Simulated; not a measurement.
# Molecular dynamics, with input and output: C13H28MoO3 (part 4 of 4)

The same run, continued: C13H28MoO3 (Mo(CH)(OtBu)3); RKS revPBE-d3bjatm/def2-SVP. The geometry comes from this level: PBE-D4/def2-SVP.

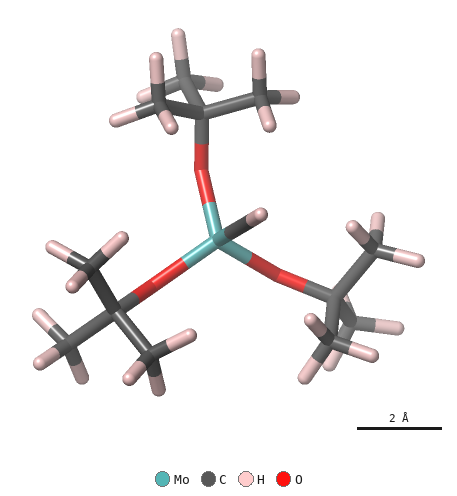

Figure 1. The geometry at step 13 of the log (stick view, seen at a tilt).

**Trajectory as extended XYZ, continued**
```
45
Properties=species:S:1:pos:R:3:forces:R:3 step=10 time_fs=20.0 energy=-21921.11340 temperature=157.9
Mo    0.0266    0.0360   -0.2958    0.3901  -0.3310  -0.6524
C    -0.1295    0.1405    1.4228   -0.0314  -0.2331   1.6636
H    -0.1716    0.2436    2.5472   -0.0151  -0.1281  -0.8127
O     1.6010    0.9839   -0.6800    0.2674   0.3168  -0.1189
C     2.7071    1.6438   -0.0271    0.4888   0.7795   0.7829
C     3.4066    0.6200    0.8870    0.0407  -0.0321  -0.1112
C     3.6145    2.1540   -1.2015   -0.7953   0.2019   0.7475
C     2.1834    2.8343    0.9004   -1.7071  -0.6630  -1.7194
H     4.2179    1.1131    1.4766   -0.1922  -0.2064  -0.1588
H     2.6233    0.2305    1.5818    0.3835  -0.0667  -0.0838
H     3.8422   -0.2150    0.2823   -0.1744   0.1726   0.2731
H     4.0723    1.2977   -1.7017    0.6027  -0.3888   0.0185
H     4.3587    2.9289   -0.8628   -0.3684  -0.5026  -0.3074
H     2.9161    2.5321   -1.9701    0.0766   0.5773   0.0324
H     1.3764    2.4246    1.5738    0.2718   0.2315  -0.5304
H     1.7515    3.6337    0.2197    0.0442  -0.5481   0.5633
H     2.8795    3.3338    1.5530    1.1908   0.1403   0.3713
O    -1.4899    0.9131   -0.9645    0.2835  -0.2895   0.0813
C    -2.6607    1.4648   -0.3944   -1.4285   0.4094   0.5441
C    -2.3459    2.5457    0.6674    1.4403   0.3178  -0.1407
C    -3.4205    2.0034   -1.5968   -0.9394   0.5710  -1.3779
C    -3.5334    0.3976    0.3772    1.3284   0.0750  -1.1222
H    -3.3059    2.8883    1.1276    0.5325   0.1261  -0.0735
H    -1.6679    2.0457    1.4315   -0.7490   0.4360  -0.3140
H    -1.6981    3.4082    0.2570   -1.0209  -0.7797   0.2668
H    -2.9454    2.8460   -2.1497    0.5002  -0.2357   0.2931
H    -4.4397    2.3969   -1.4454   -0.2262   0.0683   0.8648
H    -3.6298    1.2249   -2.3614    0.4487  -0.2625   0.1228
H    -2.8755    0.0243    1.1790   -0.4422   0.0472   0.5654
H    -3.7525   -0.4655   -0.2525    0.0073  -0.4674  -0.5863
H    -4.5072    0.8173    0.6335   -0.1988   0.2773   0.6810
O     0.0968   -1.7868   -0.8588   -0.2922   0.3134  -0.1401
C     0.0358   -3.1100   -0.3363    0.4381  -0.2794   1.7439
C     1.2537   -3.2978    0.6359    0.0586  -0.3313  -2.3006
C    -1.2744   -3.3599    0.4842    0.0635  -0.2571  -0.4418
C     0.1675   -4.1144   -1.4617   -0.5015  -0.1841  -0.4423
H     1.2578   -4.3048    1.0746   -0.0320   0.0409   0.5228
H     2.1406   -3.2230   -0.0238    0.2669  -0.1292   0.0515
H     1.3377   -2.4442    1.2719   -0.1760   0.7073   1.3981
H    -1.5279   -2.4436    1.0741    0.2590  -0.5132   0.1711
H    -1.1530   -4.3133    1.1013   -0.2259   1.0611  -0.3243
H    -2.1211   -3.5235   -0.2192   -0.0068   0.0091   0.0772
H     1.0841   -4.0345   -2.0600    0.2637   0.3704  -0.1245
H    -0.7122   -4.0888   -2.1200   -0.1709   0.2280  -0.3674
H     0.1658   -5.1228   -1.0523    0.0469  -0.6493   0.4137
45
Properties=species:S:1:pos:R:3:forces:R:3 step=11 time_fs=22.0 energy=-21921.11698 temperature=166.4
Mo    0.0265    0.0385   -0.2924    0.4115  -0.2731  -1.4306
C    -0.1290    0.1556    1.4115   -0.0911  -0.4218   0.4915
H    -0.1908    0.2482    2.4805   -0.0748   0.0589   1.0202
O     1.5957    0.9911   -0.6776    0.4309   0.4116  -0.0645
C     2.7126    1.6484   -0.0254    0.3859   0.8449   0.8490
C     3.4031    0.6289    0.8857    0.4503   0.0431  -0.1450
C     3.6139    2.1524   -1.1940   -2.3272   0.1773  -0.4363
C     2.1955    2.8378    0.9095   -1.4175  -0.2890  -1.0974
H     4.2195    1.1256    1.4722   -0.2850  -0.2560  -0.1868
H     2.6243    0.2503    1.5729    0.1610  -0.2173   0.1634
H     3.8437   -0.2059    0.2887   -0.1760   0.1055   0.2253
H     4.0986    1.3134   -1.6767    0.5635  -0.6588  -0.2476
H     4.3264    2.9220   -0.9145    0.4599   0.4371   0.2813
H     2.8784    2.5502   -1.9768    0.8395  -0.0281   0.6957
H     1.3711    2.4233    1.5598    0.3406   0.1739  -0.4457
H     1.7322    3.6186    0.2309    0.2194  -0.3924   0.5448
H     2.8815    3.3529    1.6123    0.5132  -0.3315  -0.3968
O    -1.4906    0.9158   -0.9779    0.3946  -0.3594   0.3048
C    -2.6591    1.4621   -0.3933   -1.4399   0.2967   0.4068
C    -2.3394    2.5415    0.6715   -0.5713   0.4153  -0.8449
C    -3.4129    2.0006   -1.6031   -1.4373   1.3492  -0.6121
C    -3.5340    0.3972    0.3731    1.1276  -1.9037  -2.2841
H    -3.2968    2.8866    1.1504    0.5758   0.0240  -0.2623
H    -1.7206    2.0610    1.4092    0.5178  -0.3725   0.9147
H    -1.7441    3.3908    0.2689   -0.2873  -0.0176  -0.0972
H    -2.9014    2.8450   -2.1326    0.1792  -0.3385   0.3365
H    -4.4590    2.3928   -1.4178    0.6362  -0.1269   0.5064
H    -3.6150    1.2370   -2.3597    0.3318  -0.6234  -0.2378
H    -2.9182    0.0061    1.1978   -0.2262   0.0600   0.4511
H    -3.7600   -0.5447   -0.2975    0.3788   1.4751   0.7770
H    -4.4945    0.8095    0.6499   -0.5727   0.3693   0.5418
O     0.1003   -1.7837   -0.8622   -0.3322   0.0925   0.0322
C     0.0342   -3.1110   -0.3365    0.3863  -0.4827   1.5690
C     1.2522   -3.3022    0.6255   -0.1108   0.6004  -0.7474
C    -1.2777   -3.3697    0.4844    0.1004   1.2557  -0.9362
C     0.1740   -4.1191   -1.4689   -0.1084  -0.7644  -1.2123
H     1.3148   -4.3009    1.0839   -0.3673  -0.0190   0.4350
H     2.1090   -3.2746   -0.0458    0.8385   0.2827  -0.1981
H     1.3295   -2.4361    1.3222   -0.1051  -0.4491   0.1387
H    -1.5296   -2.4514    1.0840    0.2055  -0.6097  -0.0863
H    -1.1997   -4.2681    1.0878    0.2536  -0.4158   0.6487
H    -2.1082   -3.5718   -0.2047   -0.4064   0.1957  -0.2863
H     1.1218   -4.0446   -2.1111   -0.8908   0.2194   0.7946
H    -0.7162   -4.0994   -2.1491    0.3237   0.2897   0.0528
H     0.1392   -5.1538   -1.0534    0.2016   0.1729   0.0744
45
Properties=species:S:1:pos:R:3:forces:R:3 step=12 time_fs=24.0 energy=-21920.98893 temperature=148.5
Mo    0.0256    0.0408   -0.2899    0.4899  -0.1685  -2.0134
C    -0.1313    0.1698    1.4030   -0.1454  -0.5097   0.3385
H    -0.2146    0.2540    2.4546   -0.1122   0.1358   1.6916
O     1.5901    0.9993   -0.6757    0.5790   0.4809  -0.0004
C     2.7213    1.6566   -0.0196    0.0610   0.7342   0.7379
C     3.4021    0.6384    0.8835    0.3261   0.2509  -0.0938
C     3.6061    2.1524   -1.1895   -1.6465  -0.5597  -0.8993
C     2.2029    2.8384    0.9146   -0.0437  -0.1418  -0.3421
H     4.2090    1.1356    1.4562    0.0129  -0.0732   0.0893
H     2.6324    0.2622    1.5665   -0.0644  -0.3067   0.3726
H     3.8466   -0.1848    0.3082    0.0136  -0.3306  -0.1462
H     4.1408    1.2990   -1.6617   -0.0766   0.1152   0.0497
H     4.3076    2.9358   -0.9565    0.6948   0.6570   0.5601
H     2.8777    2.5688   -1.9557    0.6634  -0.2326   0.4159
H     1.3860    2.4367    1.5333   -0.2038  -0.2397   0.1448
H     1.7271    3.5854    0.2593    0.0140   0.3848  -0.0381
H     2.9044    3.3590    1.6570   -0.1822  -0.7364  -1.1273
O    -1.4907    0.9155   -0.9889    0.3711  -0.3235   0.4792
C    -2.6627    1.4632   -0.3929   -1.1724   0.0078   0.3463
C    -2.3349    2.5373    0.6741   -1.6425  -0.5691  -0.7609
C    -3.4089    2.0013   -1.6128   -1.5094   0.8916  -0.0916
C    -3.5306    0.3899    0.3605    0.2938  -1.8930  -1.6312
H    -3.2706    2.8816    1.1616    0.0333   0.0951  -0.1703
H    -1.7590    2.0620    1.4267    1.0481  -0.6214   1.2007
H    -1.8028    3.3727    0.2818    0.7554   1.1581  -0.6428
H    -2.8558    2.8307   -2.1049    0.0303  -0.1063   0.1190
H    -4.4559    2.3825   -1.3741    0.8463  -0.1201   0.0869
H    -3.5865    1.2189   -2.3697    0.2523  -0.2771  -0.0231
H    -2.9744   -0.0085    1.2339   -0.0640   0.1744   0.0558
H    -3.7512   -0.5690   -0.3108    0.3669   1.7451   0.9286
H    -4.5042    0.8080    0.6736    0.0255   0.0676   0.0605
O     0.1039   -1.7792   -0.8658   -0.3829  -0.2208   0.2252
C     0.0331   -3.1126   -0.3313    0.3507  -0.6805   1.0952
C     1.2510   -3.3057    0.6129    0.5278   0.8185   0.2026
C    -1.2790   -3.3771    0.4830    0.0479   1.2874  -1.4836
C     0.1784   -4.1274   -1.4779   -0.2906  -0.9167  -1.2822
H     1.3528   -4.2973    1.1108   -0.5898   0.1938   0.0751
H     2.1109   -3.3073   -0.0805    0.4861   0.5036   0.2335
H     1.3213   -2.4456    1.3773   -0.0252  -1.0185  -0.8376
H    -1.5200   -2.4877    1.0945   -0.0427  -0.0053   0.0230
H    -1.2326   -4.2432    1.1032    0.5161  -1.1071   0.9754
H    -2.1042   -3.6115   -0.2068   -0.3729   0.3875  -0.2329
H     1.1361   -4.0497   -2.1327   -1.1632   0.1449   1.0740
H    -0.7149   -4.1030   -2.1807    0.6394   0.2916   0.3956
H     0.1236   -5.1761   -1.0523    0.2845   0.6322  -0.1602
45
Properties=species:S:1:pos:R:3:forces:R:3 step=13 time_fs=26.0 energy=-21921.13917 temperature=170.6
Mo    0.0241    0.0419   -0.2883    0.6227  -0.0034  -2.4790
C    -0.1345    0.1804    1.3962   -0.4038  -0.4066   2.5877
H    -0.2457    0.2626    2.4952    0.0769   0.0076  -0.1345
O     1.5858    1.0080   -0.6751    0.6545   0.4949   0.0506
C     2.7321    1.6685   -0.0123   -0.4739   0.4986   0.5712
C     3.4013    0.6510    0.8800   -0.0037  -0.1412   0.1168
C     3.5932    2.1519   -1.1874    0.9758  -0.3990  -0.0724
C     2.2112    2.8356    0.9178    0.5369  -0.3546  -0.0026
H     4.1994    1.1461    1.4377    0.3873   0.1335   0.3991
H     2.6395    0.2616    1.5750    0.0427  -0.1411   0.2200
H     3.8490   -0.1775    0.3249    0.0693  -0.4214  -0.3300
H     4.1817    1.2830   -1.6407   -0.6653   0.7985   0.2540
H     4.3148    2.9830   -0.9838   -0.1308  -0.3985   0.4647
H     2.9041    2.5791   -1.9111   -0.3646   0.0593  -0.7244
H     1.3894    2.4488    1.5163   -0.4355  -0.5088   0.4924
H     1.7294    3.5695    0.2921   -0.2088   1.0138  -0.6010
H     2.9261    3.3402    1.6598   -0.3019  -0.6883  -1.1207
O    -1.4914    0.9131   -0.9971    0.2922  -0.2580   0.6171
C    -2.6715    1.4661   -0.3923   -0.6584  -0.3272   0.2955
C    -2.3342    2.5307    0.6741   -0.3391  -1.0921   0.5267
C    -3.4080    2.0031   -1.6253   -1.0909  -0.1435   0.3118
C    -3.5265    0.3763    0.3433   -0.2205  -0.1528   0.2674
H    -3.2493    2.8792    1.1712   -0.4347   0.1357  -0.0482
H    -1.7531    2.0404    1.4985    0.0785   0.3394  -0.5269
H    -1.8376    3.3968    0.2752    0.7706   0.7663  -0.4332
H    -2.8269    2.8125   -2.0818    0.1230   0.2952  -0.1926
H    -4.4237    2.3730   -1.3275    0.3348   0.0470  -0.2321
H    -3.5476    1.1857   -2.3792    0.1055   0.2824   0.3225
H    -3.0265   -0.0160    1.2689    0.0473   0.3191  -0.4026
H    -3.7288   -0.5204   -0.2839    0.0028   0.2448  -0.1439
H    -4.5162    0.8088    0.6865    0.6282  -0.2293  -0.3678
O     0.1063   -1.7741   -0.8691   -0.4179  -0.5410   0.4047
C     0.0342   -3.1163   -0.3223    0.2698  -0.7709   0.3571
C     1.2510   -3.3052    0.6017    1.2323   0.1010   0.1638
C    -1.2805   -3.3810    0.4783   -0.0385  -0.6299  -1.1100
C     0.1815   -4.1377   -1.4903   -1.1229  -0.2923  -0.3615
H     1.3636   -4.2874    1.1406   -0.6615   0.3157  -0.3182
H     2.1329   -3.3226   -0.1089   -0.1630   0.5872   0.8144
H     1.3067   -2.4922    1.3971    0.1112  -0.4855  -0.8255
H    -1.5082   -2.5289    1.1061   -0.3235   0.7659   0.3138
H    -1.2389   -4.2615    1.1498    0.4829  -0.0515  -0.0486
H    -2.1125   -3.6391   -0.2227    0.0265   0.5518   0.1747
H     1.1060   -4.0524   -2.1129   -0.1654   0.1885   0.4521
H    -0.6994   -4.0974   -2.1999    0.4853   0.2590   0.3901
H     0.1169   -5.1663   -1.0553    0.2678   0.2318  -0.0928
45
Properties=species:S:1:pos:R:3:forces:R:3 step=14 time_fs=28.0 energy=-21920.82583 temperature=136.6
Mo    0.0230    0.0418   -0.2885    0.7540   0.2178  -2.3585
C    -0.1385    0.1890    1.3986   -0.5420  -0.4187   3.1780
H    -0.2765    0.2684    2.5201    0.2039  -0.0353  -0.8735
O     1.5842    1.0185   -0.6756    0.5891   0.3994   0.0996
C     2.7412    1.6823   -0.0050   -0.9815   0.2367   0.2809
C     3.3998    0.6635    0.8772    0.3265  -0.7959   0.3844
C     3.5835    2.1517   -1.1855    2.1000   0.2607   0.6534
C     2.2233    2.8299    0.9213   -1.0797  -0.0803  -0.8439
H     4.2085    1.1577    1.4308    0.2829   0.0399   0.3328
H     2.6472    0.2606    1.5911    0.2039   0.0675  -0.0155
H     3.8515   -0.1894    0.3306   -0.1367   0.0295  -0.1532
H     4.1959    1.3003   -1.6087   -0.6184   0.5458   0.0100
H     4.3142    3.0121   -0.9936   -0.5136  -0.8920   0.4375
H     2.9159    2.5896   -1.8899   -0.9292   0.2382  -1.3298
H     1.3763    2.4404    1.5170    0.1134  -0.2924   0.2328
H     1.7207    3.6026    0.3050    0.2978   0.2432  -0.0941
H     2.9420    3.3006    1.6182    0.2893  -0.1621  -0.2708
O    -1.4921    0.9085   -1.0032    0.1751  -0.1854   0.7251
C    -2.6838    1.4689   -0.3913   -0.0428  -0.6544   0.2038
C    -2.3342    2.5200    0.6737    0.4691   0.2808   1.0116
C    -3.4105    2.0033   -1.6381    0.0187  -0.4467   0.5431
C    -3.5231    0.3602    0.3289   -0.0219   2.9016   2.4810
H    -3.2490    2.8838    1.1869   -0.2150  -0.0400  -0.2435
H    -1.7431    2.0358    1.5581   -0.4247   0.7690  -1.5760
H    -1.8490    3.4503    0.2536    0.1049  -0.7504   0.2612
H    -2.8043    2.8120   -2.0759   -0.0545   0.1580  -0.1694
H    -4.3829    2.3680   -1.2902   -0.5239   0.2806  -0.3696
H    -3.5041    1.1586   -2.3734   -0.1398   0.5132   0.3258
H    -3.0752   -0.0163    1.2852    0.3222   0.2744  -0.4721
H    -3.7091   -0.4592   -0.2551   -0.6192  -2.6361  -2.1844
H    -4.5115    0.7981    0.6829    0.6070  -0.2500  -0.5217
O     0.1079   -1.7709   -0.8706   -0.4358  -0.7571   0.5075
C     0.0367   -3.1222   -0.3128    0.1221  -0.7228  -0.3937
C     1.2534   -3.3030    0.5904    1.2321  -0.8963  -0.4675
C    -1.2837   -3.3867    0.4686   -0.1034  -1.0444   0.1360
C     0.1812   -4.1482   -1.5041   -2.1899   0.6102   1.3327
H     1.3433   -4.2645    1.1570   -0.5465  -0.0315  -0.4568
H     2.1486   -3.3224   -0.1117   -0.3472   0.5636   0.9253
H     1.2897   -2.5589    1.3863    0.2508   0.8135   0.0800
H    -1.5097   -2.5360    1.1293   -0.2316   0.3562  -0.1174
H    -1.2262   -4.2848    1.1890    0.3063   0.7992  -0.9295
H    -2.1233   -3.6419   -0.2355    0.2302   0.5281   0.3704
H     1.0674   -4.0510   -2.0706    1.6816   0.3405  -0.7554
H    -0.6729   -4.0798   -2.2006   -0.1572   0.2222  -0.0776
H     0.1153   -5.1443   -1.0633    0.1736  -0.5983   0.1609
45
Properties=species:S:1:pos:R:3:forces:R:3 step=15 time_fs=30.0 energy=-21920.93852 temperature=143.2
Mo    0.0223    0.0409   -0.2904    0.8149   0.4203  -1.4743
C    -0.1431    0.1952    1.4146   -0.3658  -0.5631   1.2776
H    -0.2935    0.2751    2.5020    0.1011   0.0338   0.1008
O     1.5847    1.0299   -0.6784    0.4071   0.2053   0.1809
C     2.7468    1.6953    0.0032   -1.3304  -0.0622  -0.1925
C     3.4003    0.6706    0.8765    0.9610  -0.8243   0.6639
C     3.5812    2.1539   -1.1821    0.3165   1.4623   0.1120
C     2.2302    2.8236    0.9223   -2.3546   0.2338  -1.6215
H     4.2299    1.1666    1.4321   -0.0894  -0.2005   0.0516
H     2.6677    0.2647    1.6065    0.0914   0.1119  -0.0151
H     3.8479   -0.1984    0.3365   -0.2166   0.2599  -0.1092
H     4.1771    1.3342   -1.5789    0.0675  -0.4775  -0.5365
H     4.2931    2.9996   -0.9878   -0.1250  -0.3915   0.4969
H     2.8910    2.6078   -1.9168   -0.0141  -0.3708  -0.3024
H     1.3729    2.4229    1.5215    0.4877  -0.0413   0.0655
H     1.7267    3.6490    0.3153    0.6432  -0.5492   0.3283
H     2.9726    3.2599    1.5625    0.9049   0.3425   0.6245
O    -1.4936    0.9028   -1.0082    0.0641  -0.1122   0.8256
C    -2.6973    1.4705   -0.3891    0.5303  -0.8322   0.0353
C    -2.3334    2.5093    0.6770    0.1681   1.5740   0.5915
C    -3.4141    2.0018   -1.6492    1.0976   0.3179   0.9262
C    -3.5201    0.3533    0.3213   -0.2308   1.0750   0.7152
H    -3.2556    2.8857    1.1975    0.0630  -0.1672  -0.4345
H    -1.7505    2.0637    1.5617   -0.1676   0.4463  -1.3412
H    -1.8533    3.4779    0.2375   -0.2417  -1.5097   0.6040
H    -2.7818    2.8259   -2.0818   -0.4884  -0.3787   0.1040
H    -4.3602    2.3711   -1.2729   -1.0181   0.3767  -0.4565
H    -3.4609    1.1526   -2.3526   -0.4033   0.1554  -0.1403
H    -3.1156   -0.0124    1.2833    0.7054   0.0372  -0.1625
H    -3.7116   -0.4972   -0.3030   -0.1711  -0.8993  -0.8538
H    -4.4888    0.7711    0.6645   -0.1981   0.0971  -0.3795
O     0.1099   -1.7712   -0.8707   -0.4526  -0.8265   0.5397
C     0.0388   -3.1307   -0.3030   -0.0265  -0.5081  -1.0026
C     1.2583   -3.3032    0.5785    0.4574  -0.9722  -0.2888
C    -1.2867   -3.3948    0.4582    0.1039  -0.0938   1.2146
C     0.1736   -4.1565   -1.5115   -0.6427   0.9642   1.7073
H     1.3024   -4.2414    1.1546   -0.3097  -0.6251  -0.3161
H     2.1465   -3.3054   -0.0864    0.1802   0.4444   0.4195
H     1.2765   -2.5975    1.3840    0.2755   1.4435   0.5624
H    -1.5182   -2.5253    1.1470   -0.0022  -0.3573  -0.6959
H    -1.2025   -4.2794    1.1920    0.1142   0.7208  -1.0058
H    -2.1275   -3.6230   -0.2339    0.0438   0.3166   0.1566
H     1.0977   -4.0387   -2.0488    0.9650   0.2162  -0.4430
H    -0.6532   -4.0528   -2.1958   -0.7810   0.1881  -0.6543
H     0.1232   -5.1502   -1.0693    0.0660  -0.6807   0.1224
```

**Summary**

```csv
quantity,value
outcome,finished
mean temperature over the second half,156 K
trajectory,"15 steps, 30 fs"
ensemble,nvt_langevin
temperature in the input,300 K
time step,2 fs
potential energy (last step),−21920.9386 eV
mean-field energy (last step),−21917.6056 eV
dispersion energy (last step),−3.3330 eV
SCF solution under orbital rotations (last step),stable
largest force (length of the vector) (last step),2.868 eV/Å
dipole moment (last step),1.79 D
wall time,89 s (CPU time 1.9 min)
peak memory,1.1 GiB
```

**Notes**

So short a trajectory is not equilibrated. The logged temperature at the start can lie below the typed one, since it is counted over all degrees of freedom. The mean temperature stays far from the 300 K of the thermostat over the second half: the run isn't equilibrated.

Hardware used: one NVIDIA H100 GPU, with 2 threads of AMD EPYC 7R13. The host and GPU were shared, and the program was a development build.
